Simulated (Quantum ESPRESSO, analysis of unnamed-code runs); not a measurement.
## Vibrations at H_C in SiC (F-43m) from displaced atoms (Quantum ESPRESSO)

Aim: the highest vibrational modes at H_C in SiC (F-43m), charge 0, from forces under small displacements. Model: a cell of 54 host atoms with 1 C taken out and 1 H put in.

Method: Quantum ESPRESSO plane-wave DFT, PBE, JTH 2.0 PBE potentials; relaxation and finite-displacement force constants of a defect supercell, in Quantum ESPRESSO 7.5.

### Step 1. Set-up

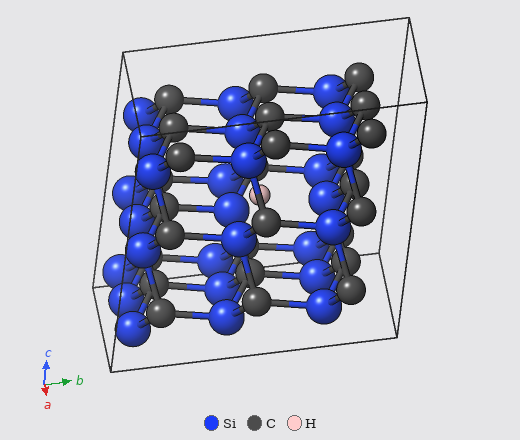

Start, viewed slightly off an axis; silicon blue, carbon dark grey, hydrogen pink.

The cell holds 54 atoms: 27 Si, 26 C and 1 H. Cell: a = 9.292 Å, b = 9.292 Å, c = 9.292 Å, α = 60.0°, β = 60.0°, γ = 60.0°. It derives from SiC. Nearest the centre at fractional (0.417, 0.417, 0.417): H28 at 0.01 Å, Si33 at 1.87 Å, Si29 at 1.89 Å, Si27 at 1.89 Å, Si45 at 1.89 Å, C34 at 3.07 Å, C16 at 3.07 Å, C26 at 3.09 Å.

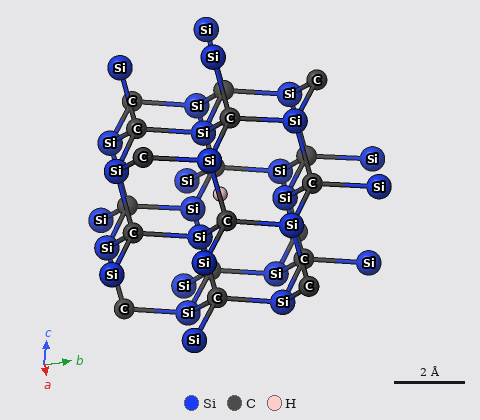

The atoms within 5 Å of the centre.

The host's cell was relaxed beforehand at this level; the supercell's shortest repeat is 9.3 Å, and it is sampled at the zone centre.

### Step 2. Relaxation

Harmonic modes want a structure without forces; the start is slightly displaced and has no symmetry.

pw.in reads:

```
&CONTROL
  calculation = 'relax'
  prefix = 'pwscf'
  outdir = './tmp'
  pseudo_dir = './pseudo'
  tprnfor = .true.
  disk_io = 'low'
  nstep = 90
  forc_conv_thr = 0.00047
  etot_conv_thr = 0.0001
/
&SYSTEM
  ibrav = 0
  nat = 54
  ntyp = 3
  ecutwfc = 40
  ecutrho = 240
  nbnd = 115
  occupations = 'smearing'
  smearing = 'fd'
  degauss = 0.00073499
  nspin = 2
  starting_magnetization(1) = 0.125
  starting_magnetization(2) = 0.125
  starting_magnetization(3) = 0.5
  tot_magnetization = 1
  nosym = .true.
/
&ELECTRONS
  conv_thr = 5d-08
  electron_maxstep = 100
  mixing_beta = 0.3
/
&IONS
  ion_dynamics = 'bfgs'
/
ATOMIC_SPECIES
Si    28.0850 Si.GGA_PBE-JTH.UPF
C     12.0110 C.GGA_PBE-JTH.UPF
H      1.0080 H.GGA_PBE-JTH.UPF
CELL_PARAMETERS angstrom
   0.0000000000    6.5703607129    6.5703607129
   6.5703607129    0.0000000000    6.5703607129
   6.5703607129    6.5703607129    0.0000000000
ATOMIC_POSITIONS crystal
Si     0.0000266852   -0.0006525364    0.0006553448
C      0.0826989783    0.0817037794    0.0829296842
Si     0.0008993400   -0.0020230375    0.3354936775
C      0.0850081317    0.0824733007    0.4161101677
Si    -0.0012158398    0.0011490585    0.6657582668
C      0.0804828808    0.0851390584    0.7497816380
Si    -0.0014040896    0.3305327793   -0.0015398988
C      0.0824645557    0.4181547353    0.0813085564
Si    -0.0032651652    0.3308527872    0.3361717390
C      0.0840222235    0.4162364586    0.4158670498
Si     0.0000843143    0.3310150798    0.6654916513
C      0.0845458252    0.4136105895    0.7512095181
Si     0.0003804713    0.6649538475    0.0016385728
C      0.0836597399    0.7498192059    0.0832591141
Si     0.0030363852    0.6667324477    0.3304707747
C      0.0862166013    0.7473892149    0.4157453519
Si     0.0038857988    0.6645210913    0.6673477782
C      0.0854456542    0.7492042497    0.7480577981
Si     0.3342524325   -0.0010709569    0.0006399711
C      0.4167758077    0.0816816691    0.0865083102
Si     0.3327178674    0.0009060171    0.3328910775
C      0.4171366146    0.0824154740    0.4148741850
Si     0.3321038693   -0.0017921230    0.6705106493
C      0.4160378496    0.0794134965    0.7521056844
Si     0.3351858548    0.3343505515   -0.0020746256
C      0.4150854827    0.4174063994    0.0841674957
Si     0.3348694360    0.3308200584    0.3352754173
H      0.4172779333    0.4157796835    0.4168603537
Si     0.3322736833    0.3343666801    0.6651829240
C      0.4192496270    0.4155746941    0.7500792857
Si     0.3337358855    0.6654881992    0.0011233481
C      0.4161254366    0.7518730801    0.0838622363
Si     0.3332755388    0.6628703255    0.3341825914
C      0.4176151585    0.7469969917    0.4150230603
Si     0.3347590321    0.6633421608    0.6703657017
C      0.4181761281    0.7496160779    0.7489594716
Si     0.6674348193    0.0008355560   -0.0012382874
C      0.7481362156    0.0850163484    0.0828372568
Si     0.6657193073    0.0015405668    0.3318733257
C      0.7523089704    0.0814643980    0.4165769048
Si     0.6657546795    0.0006412034    0.6662293482
C      0.7514030949    0.0827585943    0.7460139248
Si     0.6680696480    0.3279440493    0.0005298088
C      0.7490602748    0.4193848127    0.0823428060
Si     0.6661887963    0.3366629849    0.3303026407
C      0.7479665177    0.4180748037    0.4185499177
Si     0.6669900523    0.3355179989    0.6641170281
C      0.7496557325    0.4151998546    0.7502274008
Si     0.6673577443    0.6688454527   -0.0036080982
C      0.7512936890    0.7487367308    0.0842448238
Si     0.6664469153    0.6656074219    0.3328072689
C      0.7492201939    0.7500950909    0.4165897462
Si     0.6692073791    0.6679021340    0.6622839414
C      0.7499480231    0.7508220860    0.7476455022
K_POINTS gamma
```

Launch:

```sh
> OMP_NUM_THREADS=1 mpirun -n 4 pw.x -in pw.in > pw.out
```

Log:

```text
[shortened: banners, details of potentials and solvers, and blank lines are left out]
     file Si.GGA_PBE-JTH.UPF: wavefunction(s)  0S 0P renormalized
     file C.GGA_PBE-JTH.UPF: wavefunction(s)  0S 2P 0P renormalized
     file H.GGA_PBE-JTH.UPF: wavefunction(s)  1S 0S 0P renormalized
     gamma-point specific algorithms are used
     bravais-lattice index     =            0
     lattice parameter (alat)  =      17.5591  a.u.
     unit-cell volume          =    3828.1966 (a.u.)^3
     number of atoms/cell      =           54
     number of atomic types    =            3
     number of electrons       =       213.00 (up: 107.00, down: 106.00)
     number of Kohn-Sham states=          115
     kinetic-energy cutoff     =      40.0000  Ry
     charge density cutoff     =     240.0000  Ry
     scf convergence threshold =      5.0E-08
     mixing beta               =       0.3000
     number of iterations used =            8  plain     mixing
     energy convergence thresh.=      1.0E-04
     force convergence thresh. =      4.7E-04
     Exchange-correlation= SLA PW PBX PBC
                           (   1   4   3   4   0   0   0)
     nstep                     =           90
     crystal axes: (cart. coord. in units of alat)
               a(1) = (   0.000000   0.707107   0.707107 )
               a(2) = (   0.707107   0.000000   0.707107 )
               a(3) = (   0.707107   0.707107   0.000000 )
     PseudoPot. # 1 for Si read from file:
     Si.GGA_PBE-JTH.UPF
     Pseudo is Projector augmented-wave + core cor, Zval =  4.0
     Shape of augmentation charge: BESSEL
     PseudoPot. # 2 for C  read from file:
     C.GGA_PBE-JTH.UPF
     Pseudo is Projector augmented-wave + core cor, Zval =  4.0
     Shape of augmentation charge: SINC**2
     PseudoPot. # 3 for H  read from file:
     H.GGA_PBE-JTH.UPF
     Pseudo is Projector augmented-wave + core cor, Zval =  1.0
     Shape of augmentation charge: SINC**2
     atomic species   valence    mass     pseudopotential
     Si                4.00    28.08500     Si( 1.00)
     C                 4.00    12.01100     C ( 1.00)
     H                 1.00     1.00800     H ( 1.00)
     Starting magnetic structure
     atomic species   magnetization
     Si              0.125
     C               0.125
     H               0.500
     No symmetry found
     site n.     atom                  positions (alat units)
         1        Si     tau(   1) = (   0.0000020   0.0004823  -0.0004425  )
         2        C      tau(   2) = (   0.1164134   0.1171172   0.1162503  )
         3        Si     tau(   3) = (   0.2357994   0.2378658  -0.0007946  )
         4        C      tau(   4) = (   0.3525518   0.3543441   0.1184273  )
[...]
number of k points=     1  Fermi-Dirac smearing, width (Ry)=  0.0007
                       cart. coord. in units 2pi/alat
        k(    1) = (   0.0000000   0.0000000   0.0000000), wk =   1.0000000
     Dense  grid:   120225 G-vectors     FFT dimensions: (  90,  90,  90)
     Smooth grid:    65435 G-vectors     FFT dimensions: (  72,  72,  72)
     Check: negative core charge=   -0.000019
     Generating pointlists ...
     new r_m :   0.0818 (alat units)  1.4367 (a.u.) for type    1
     new r_m :   0.0818 (alat units)  1.4367 (a.u.) for type    2
     new r_m :   0.0832 (alat units)  1.4614 (a.u.) for type    3
     starting charge     212.9838, renormalised to     213.0000
     Checking if some PAW data can be deallocated...
     Self-consistent Calculation
     iteration #  1     ecut=    40.00 Ry     beta= 0.30
     total energy              =   -1740.60957682 Ry
     estimated scf accuracy    <      12.55355487 Ry
     total magnetization       =     1.00 Bohr mag/cell
     absolute magnetization    =     1.82 Bohr mag/cell
     iteration #  2     ecut=    40.00 Ry     beta= 0.30
     total energy              =   -1741.35932772 Ry
     estimated scf accuracy    <       1.80349689 Ry
     total magnetization       =     1.00 Bohr mag/cell
[...]
[... 704 further cycles ...]
[...]
iteration #  7     ecut=    40.00 Ry     beta= 0.30
     total energy              =   -1741.89659797 Ry
     estimated scf accuracy    <          6.0E-10 Ry
     total magnetization       =     1.00 Bohr mag/cell
     absolute magnetization    =     1.16 Bohr mag/cell
     iteration #  8     ecut=    40.00 Ry     beta= 0.30
     Magnetic moment per site  (integrated on atomic sphere of radius R)
     atom   1 (R=0.063)  charge=  0.2744  magn=  0.0006
     atom   2 (R=0.081)  charge=  2.7917  magn= -0.0004
     atom   3 (R=0.063)  charge=  0.2716  magn=  0.0025
     atom   4 (R=0.081)  charge=  2.7912  magn= -0.0004
[...]
End of self-consistent calculation
 ------ SPIN UP ------------
          k = 0.0000 0.0000 0.0000 (  8181 PWs)   bands (ev):
    -6.0362  -4.1870  -4.0905  -4.0497  -4.0466  -4.0170  -3.9836  -3.9435
    -3.7142  -3.3686  -3.3626  -3.3361  -3.2950  -3.2838  -2.7807  -1.5951
    -1.5479  -1.5302  -1.5016  -1.4878  -1.4729  -1.4468  -1.4303  -1.4189
    -1.4096  -1.3677   1.0992   1.9730   2.1075   2.1516   2.1788   2.1843
[...]
------ SPIN DOWN ----------
          k = 0.0000 0.0000 0.0000 (  8181 PWs)   bands (ev):
    -6.0085  -4.1216  -4.0669  -4.0396  -4.0184  -3.9956  -3.9760  -3.9295
    -3.7010  -3.3493  -3.3438  -3.3047  -3.2837  -3.2672  -2.7629  -1.5786
    -1.5297  -1.5229  -1.4941  -1.4734  -1.4615  -1.4381  -1.4238  -1.4086
    -1.4035  -1.3540   1.1449   2.0610   2.1607   2.1717   2.1973   2.1994
[...]
the spin up/dw Fermi energies are    11.4810   10.5852 ev
!    total energy              =   -1741.89659797 Ry
     total all-electron energy =     -1741.896598 Ry
     estimated scf accuracy    <          1.2E-10 Ry
     smearing contrib. (-TS)   =      -0.00000000 Ry
     internal energy E=F+TS    =   -1741.89659797 Ry
     The total energy is F=E-TS. E is the sum of the following terms:
     one-electron contribution =     147.53549946 Ry
     hartree contribution      =      68.34291365 Ry
     xc contribution           =    -247.22860620 Ry
     ewald contribution        =    -545.25777018 Ry
     one-center paw contrib.   =   -1165.28863470 Ry
     total magnetization       =     1.00 Bohr mag/cell
     absolute magnetization    =     1.16 Bohr mag/cell
     convergence has been achieved in   8 iterations
     Forces acting on atoms (cartesian axes, Ry/au):
     atom    1 type  1   force =    -0.00015705    0.00003548   -0.00016824
     atom    2 type  2   force =    -0.00024556    0.00008445   -0.00024772
     atom    3 type  1   force =     0.00039783   -0.00011530    0.00012670
     atom    4 type  2   force =     0.00024401    0.00015142    0.00000335
[...]
Total force =     0.002567     Total SCF correction =     0.000013
     Energy error            =      1.9E-05 Ry
     Gradient error          =      5.0E-04 Ry/Bohr
     number of scf cycles    =  63
     number of bfgs steps    =  62
     energy             old  =   -1741.8965784872 Ry
     energy             new  =   -1741.8965979673 Ry
     CASE: energy            _new < energy            _old
     new trust radius        =       0.0029553379 bohr
     new conv_thr            =       0.0000000005 Ry
ATOMIC_POSITIONS (crystal)
Si              -0.0024871280       -0.0035821367        0.0022291630
C                0.0814279857        0.0799992332        0.0839883865
Si              -0.0000635212        0.0013325344        0.3322690671
C                0.0815496753        0.0799823558        0.4203144456
[...]
Check: negative core charge=   -0.000019
     Generating pointlists ...
     Self-consistent Calculation
     iteration #  1     ecut=    40.00 Ry     beta= 0.30
     total energy              =   -1741.89660645 Ry
     estimated scf accuracy    <       0.00000783 Ry
     total magnetization       =     1.00 Bohr mag/cell
     absolute magnetization    =     1.16 Bohr mag/cell
     iteration #  2     ecut=    40.00 Ry     beta= 0.30
     total energy              =   -1741.89660674 Ry
     estimated scf accuracy    <       0.00000170 Ry
     total magnetization       =     1.00 Bohr mag/cell
[...]
iteration #  6     ecut=    40.00 Ry     beta= 0.30
     total energy              =   -1741.89660693 Ry
     estimated scf accuracy    <          1.8E-09 Ry
     total magnetization       =     1.00 Bohr mag/cell
     absolute magnetization    =     1.16 Bohr mag/cell
     iteration #  7     ecut=    40.00 Ry     beta= 0.30
     Magnetic moment per site  (integrated on atomic sphere of radius R)
     atom   1 (R=0.063)  charge=  0.2744  magn=  0.0006
     atom   2 (R=0.081)  charge=  2.7914  magn= -0.0004
     atom   3 (R=0.063)  charge=  0.2716  magn=  0.0025
     atom   4 (R=0.081)  charge=  2.7912  magn= -0.0004
[...]
End of self-consistent calculation
 ------ SPIN UP ------------
          k = 0.0000 0.0000 0.0000 (  8181 PWs)   bands (ev):
    -6.0359  -4.1868  -4.0905  -4.0499  -4.0460  -4.0158  -3.9836  -3.9432
    -3.7141  -3.3683  -3.3628  -3.3356  -3.2951  -3.2836  -2.7806  -1.5955
    -1.5473  -1.5301  -1.5012  -1.4871  -1.4723  -1.4466  -1.4300  -1.4184
    -1.4099  -1.3675   1.0974   1.9736   2.1075   2.1516   2.1792   2.1844
[...]
------ SPIN DOWN ----------
          k = 0.0000 0.0000 0.0000 (  8181 PWs)   bands (ev):
    -6.0083  -4.1217  -4.0669  -4.0397  -4.0176  -3.9945  -3.9760  -3.9291
    -3.7009  -3.3490  -3.3439  -3.3043  -3.2838  -3.2670  -2.7627  -1.5791
    -1.5292  -1.5229  -1.4936  -1.4727  -1.4609  -1.4379  -1.4236  -1.4080
    -1.4038  -1.3538   1.1432   2.0608   2.1613   2.1716   2.1975   2.1998
[...]
the spin up/dw Fermi energies are    11.4803   10.5845 ev
!    total energy              =   -1741.89660693 Ry
     total all-electron energy =     -1741.896607 Ry
     estimated scf accuracy    <          1.2E-10 Ry
     smearing contrib. (-TS)   =      -0.00000000 Ry
     internal energy E=F+TS    =   -1741.89660693 Ry
     The total energy is F=E-TS. E is the sum of the following terms:
     one-electron contribution =     147.55294152 Ry
     hartree contribution      =      68.33469061 Ry
     xc contribution           =    -247.22786484 Ry
     ewald contribution        =    -545.26785930 Ry
     one-center paw contrib.   =   -1165.28851492 Ry
     total magnetization       =     1.00 Bohr mag/cell
     absolute magnetization    =     1.16 Bohr mag/cell
     convergence has been achieved in   7 iterations
     Forces acting on atoms (cartesian axes, Ry/au):
     atom    1 type  1   force =    -0.00010280    0.00001736   -0.00003412
     atom    2 type  2   force =    -0.00008419    0.00015689   -0.00001622
     atom    3 type  1   force =     0.00026023   -0.00011055    0.00024397
     atom    4 type  2   force =     0.00004618    0.00007796    0.00000120
[...]
Total force =     0.001721     Total SCF correction =     0.000011
     Energy error            =      9.0E-06 Ry
     Gradient error          =      3.9E-04 Ry/Bohr
     bfgs converged in  64 scf cycles and  63 bfgs steps
     (criteria: energy <  1.0E-04 Ry, force <  4.7E-04 Ry/Bohr)
     End of BFGS Geometry Optimization
     Final energy             =   -1741.8966069285 Ry
Begin final coordinates
ATOMIC_POSITIONS (crystal)
Si              -0.0024871280       -0.0035821367        0.0022291630
C                0.0814279857        0.0799992332        0.0839883865
Si              -0.0000635212        0.0013325344        0.3322690671
C                0.0815496753        0.0799823558        0.4203144456
[...]
End final coordinates
   JOB DONE.
```

Elapsed: 38 min, on 4 MPI ranks of Arm Neoverse V1, shared host; peak memory 0.6 GiB.

Relaxation path (22 of 64):

| step | energy less that of the first step (eV) |
| --- | --- |
| 0 | 0.0000 |
| 3 | -0.5298 |
| 6 | -0.8248 |
| 9 | -1.2469 |
| 12 | -1.7315 |
| 15 | -1.9177 |
| 18 | -1.9740 |
| 21 | -2.0377 |
| 24 | -2.0852 |
| 27 | -2.1412 |
| 30 | -2.2348 |
| 33 | -2.2751 |
| 36 | -2.2974 |
| 39 | -2.3303 |
| 42 | -2.3713 |
| 45 | -2.4091 |
| 48 | -2.4342 |
| 51 | -2.4532 |
| 54 | -2.4693 |
| 57 | -2.4771 |
| 60 | -2.4806 |
| 63 | -2.4814 |

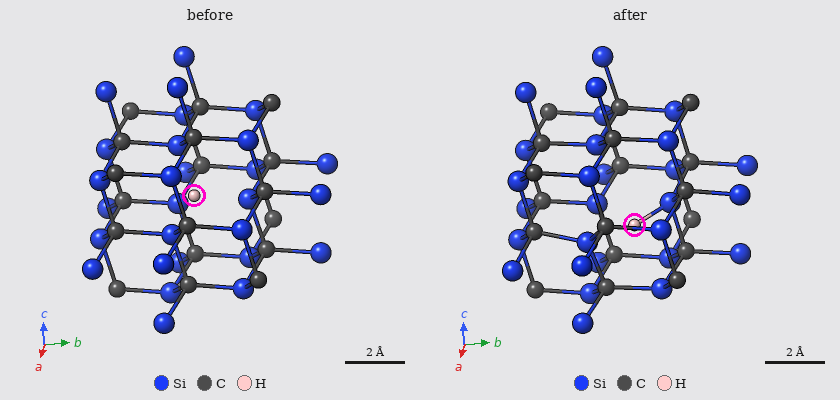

Before and after: the atoms that start within 5 Å of the centre. H28, which moves most, is ringed if it is among them.

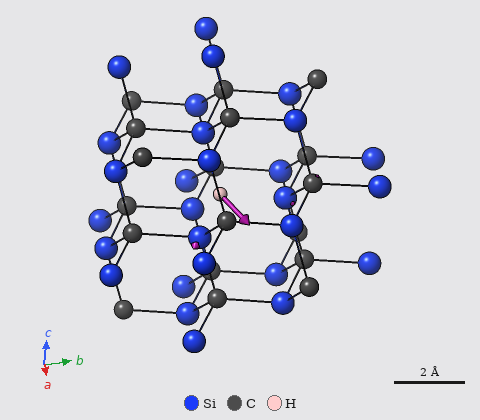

Displacements in the relaxation near the centre, scaled; the longest in the cell stands for 1.45 Å.

The atoms that moved most (Å):

| atom | dx | dy | dz | length |
| --- | --- | --- | --- | --- |
| H28 | -0.008 | 0.001 | 1.448 | 1.448 |
| Si45 | -0.179 | 0.193 | 0.185 | 0.322 |
| Si33 | 0.016 | -0.007 | 0.130 | 0.131 |
| C34 | 0.094 | 0.015 | -0.005 | 0.095 |
| C44 | -0.078 | -0.020 | -0.024 | 0.084 |
| C32 | -0.031 | -0.069 | -0.028 | 0.081 |
| Si27 | -0.002 | -0.042 | -0.068 | 0.081 |
| Si29 | 0.018 | 0.017 | -0.075 | 0.079 |

First to last step the energy falls by 2.481 eV; the largest move, 1.45 Å, is that of H28.

(Continued in part 2 of 2.)

[Logs are printed without paths, hosts, clocks, repeated set-up lines and the standing remarks that a program may print on its own settings, such as how far it seeks lower states.]

[Hosts, paths, dates, database ids (printed as entryN), source tags and the programs' standing remarks are cut or masked in the printed files.]
